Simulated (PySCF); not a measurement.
**C3H9NSi: a changed input and its effect**

System: C3H9NSi.
Method of the first run: GIAO PBE0/pcSseg-1 NMR shielding, non-relativistic, gas phase (PySCF 2.14.0).

The geometry comes from this level: GFN2-xTB. Text and figures count atoms from 1; the logs count them from 0 in places.

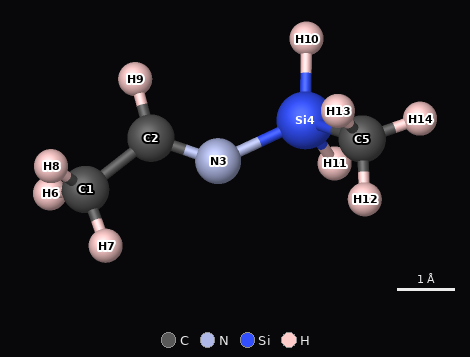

Figure 1. The structure (ball-and-stick view, seen at a tilt; atoms are numbered from 1 in the order of the input). Bond lengths as drawn: C–C 1.49 Å, C–H 1.09 to 1.10 Å, C–N 1.25 Å, C–Si 1.90 Å, H–Si 1.46 to 1.47 Å and N–Si 1.72 Å.

## The input, the first run
```
{"job": {"kind": "nmr", "xc": "PBE0", "basis": "pcSseg-1"}, "charge": 0, "multiplicity": 1}
C      2.631193     0.287657     0.040053
C      1.381921    -0.091959     0.757312
N      0.312382    -0.321726     0.152682
Si    -1.272494    -0.792790     0.621021
C     -2.421501     0.538287    -0.086818
H      3.388993    -0.478119     0.202924
H      2.440543     0.389452    -1.024149
H      3.017396     1.223959     0.439563
H      1.482306    -0.156080     1.850938
H     -1.526636    -0.945929     2.064069
H     -1.447749    -2.079874    -0.054832
H     -2.290842     0.631738    -1.160205
H     -2.236652     1.513380     0.354634
H     -3.459537     0.281530     0.100666
```

The first line tells a small driver script what to run in PySCF; the rest is the geometry in Å.

Launched with:
```bash
OMP_NUM_THREADS=1 python <driver script> task.json out
```

Hardware: 1 CPU thread, shared host.

## Output (the first run)
```
coarse grid: 11528 points
cycle   1  E = -463.5190360369  dE =  3.255e-01  |g| = 5.313e-01  |ddm| = 3.191e+00
cycle   2  E = -463.4265241901  dE =  9.251e-02  |g| = 8.303e-01  |ddm| = 1.311e+00
cycle   3  E = -463.5834405467  dE = -1.569e-01  |g| = 1.411e-01  |ddm| = 9.113e-01
cycle   4  E = -463.5878707756  dE = -4.430e-03  |g| = 2.768e-02  |ddm| = 1.131e-01
cycle   5  E = -463.5880548694  dE = -1.841e-04  |g| = 4.093e-03  |ddm| = 2.747e-02
cycle   6  E = -463.5880589350  dE = -4.066e-06  |g| = 1.519e-03  |ddm| = 5.423e-03
final grid: 104896 points
cycle   7  E = -463.6153553791  dE = -2.237e-05  |g| = 7.060e-03  |ddm| = 1.864e-02
cycle   8  E = -463.6153510011  dE =  4.378e-06  |g| = 8.233e-03  |ddm| = 1.335e-02
cycle   9  E = -463.6153679574  dE = -1.696e-05  |g| = 8.001e-04  |ddm| = 7.479e-03
cycle  10  E = -463.6153680742  dE = -1.168e-07  |g| = 3.361e-04  |ddm| = 8.235e-04
cycle  11  E = -463.6153680980  dE = -2.384e-08  |g| = 4.527e-05  |ddm| = 2.623e-04
cycle  12  E = -463.6153680985  dE = -4.567e-10  |g| = 1.278e-05  |ddm| = 6.137e-05
converged SCF energy = -463.6153680985

GIAO shielding tensors (ppm)
atom      isotropic    diamagn.    paramagn.     s11        s22        s33       span
  0 C      153.482     250.849     -97.366    134.937    137.275    188.236     53.299
  1 C       10.327     253.156    -242.830    -84.354     -9.049    124.383    208.736
  2 N     -116.661     332.689    -449.350   -448.861   -150.027    248.904    697.765
  3 Si     387.221     881.790    -494.569    346.564    380.299    434.799     88.235
  4 C      189.783     253.559     -63.777    181.649    190.470    197.229     15.581
  5 H       29.507      28.088       1.420     27.309     27.565     33.647      6.338
  6 H       29.606      30.511      -0.905     26.708     28.764     33.346      6.638
  7 H       29.541      28.948       0.592     27.386     27.768     33.467      6.081
  8 H       22.904      30.793      -7.889     20.881     23.350     24.481      3.600
  9 H       26.698      29.888      -3.190     23.747     25.069     31.280      7.533
 10 H       26.676      30.168      -3.492     23.949     25.067     31.014      7.065
 11 H       30.992      31.836      -0.844     27.032     28.212     37.732     10.700
 12 H       31.489      31.733      -0.244     27.536     28.941     37.991     10.455
 13 H       31.768      28.626       3.142     27.856     28.234     39.215     11.359
```

For the second run the input was changed thus:
```diff
-"xc": "PBE0"
+"xc": "BLYP"
+"pop": true
+"scf": {"guess": "sap"
+"level_shift": 0.2}
```

Predict how the results change.

The total energies belong to different methods, so their difference says nothing on which is more stable or more accurate. The HOMO goes from −6.76 to −5.27 eV. The LUMO goes from −0.35 to −1.29 eV. The dipole moment goes from 1.47 to 1.34 D. Of all shieldings, the largest change is that of Si4, by −21.6 ppm. The functional changes from PBE0 to BLYP. The SCF takes 17 iterations against 12.

## Output (the second run)
```
final grid: 104896 points
cycle   1  E = -452.5770593484  dE =  8.573e+00  |g| = 5.185e+00  |ddm| = 2.650e+01
cycle   2  E = -418.5415086614  dE =  3.404e+01  |g| = 1.033e+01  |ddm| = 2.808e+01
cycle   3  E = -455.8089420135  dE = -3.727e+01  |g| = 4.723e+00  |ddm| = 9.476e+00
cycle   4  E = -461.8685767909  dE = -6.060e+00  |g| = 2.138e+00  |ddm| = 5.838e+00
cycle   5  E = -463.7766253360  dE = -1.908e+00  |g| = 5.234e-01  |ddm| = 2.451e+00
cycle   6  E = -463.8535007972  dE = -7.688e-02  |g| = 2.017e-01  |ddm| = 6.374e-01
cycle   7  E = -463.8642955673  dE = -1.079e-02  |g| = 6.818e-02  |ddm| = 2.276e-01
cycle   8  E = -463.8654035886  dE = -1.108e-03  |g| = 3.512e-02  |ddm| = 9.679e-02
cycle   9  E = -463.8656742549  dE = -2.707e-04  |g| = 1.550e-02  |ddm| = 3.257e-02
cycle  10  E = -463.8657412854  dE = -6.703e-05  |g| = 5.287e-03  |ddm| = 1.342e-02
cycle  11  E = -463.8657533254  dE = -1.204e-05  |g| = 1.602e-03  |ddm| = 6.758e-03
cycle  12  E = -463.8657548557  dE = -1.530e-06  |g| = 4.779e-04  |ddm| = 2.703e-03
cycle  13  E = -463.8657550473  dE = -1.916e-07  |g| = 2.092e-04  |ddm| = 9.741e-04
cycle  14  E = -463.8657550872  dE = -3.990e-08  |g| = 8.727e-05  |ddm| = 4.669e-04
cycle  15  E = -463.8657550948  dE = -7.589e-09  |g| = 4.235e-05  |ddm| = 1.905e-04
cycle  16  E = -463.8657550965  dE = -1.703e-09  |g| = 2.126e-05  |ddm| = 8.898e-05
cycle  17  E = -463.8657550969  dE = -4.100e-10  |g| = 1.032e-05  |ddm| = 4.322e-05
level shift removed, Fock matrix diagonalised once more
converged SCF energy = -463.8657550969

GIAO shielding tensors (ppm)
atom      isotropic    diamagn.    paramagn.     s11        s22        s33       span
  0 C      143.642     249.969    -106.328    124.683    125.866    180.376     55.693
  1 C        4.315     252.768    -248.454    -87.128    -12.391    112.463    199.591
  2 N     -120.445     331.980    -452.424   -438.491   -154.096    231.252    669.743
  3 Si     365.617     882.369    -516.752    323.124    357.873    415.854     92.729
  4 C      181.071     250.684     -69.612    172.678    182.332    188.204     15.526
  5 H       29.608      28.124       1.484     27.626     27.950     33.248      5.622
  6 H       29.830      31.102      -1.273     27.463     29.015     33.011      5.548
  7 H       29.643      29.106       0.537     27.704     28.143     33.082      5.379
  8 H       22.826      30.951      -8.125     20.936     23.432     24.108      3.172
  9 H       26.696      30.138      -3.442     23.866     25.038     31.185      7.319
 10 H       26.778      30.548      -3.769     24.115     25.258     30.962      6.848
 11 H       31.101      31.826      -0.725     27.513     28.569     37.219      9.706
 12 H       31.612      31.733      -0.121     28.032     29.316     37.489      9.457
 13 H       31.826      28.606       3.220     28.278     28.572     38.627     10.348
```

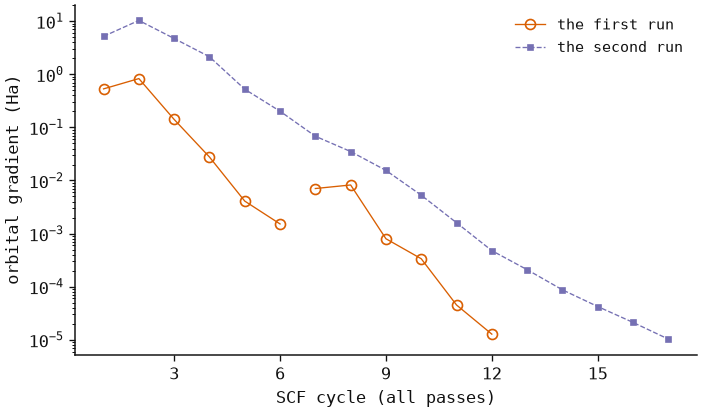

Figure 2. Convergence of the two runs: orbital gradient against the SCF cycle. A break in a curve parts two SCF passes (coarse and final grid). The first run takes 12 cycles in all, and the second run takes 17.

## The two runs side by side

```csv
quantity,the first run,the second run
outcome,converged,converged
total energy (hartree),−463.615368,−463.865755
HOMO (eV),−6.76,−5.27
LUMO (eV),−0.35,−1.29
dipole moment (D),1.47,1.34
shielding of C1 (ppm),153.5,143.6
shielding of C2 (ppm),10.3,4.3
shielding of N3 (ppm),−116.7,−120.4
shielding of Si4 (ppm),387.2,365.6
shielding of C5 (ppm),189.8,181.1
shielding of H7 (ppm),29.6,29.8
shielding of H13 (ppm),31.5,31.6
SCF iterations,12,17
basis functions,137,137
wall time (shared host),20 s,35 s
```

Hardware for the timed runs behind this: one thread of Arm Neoverse N1. The machines were shared with other jobs.
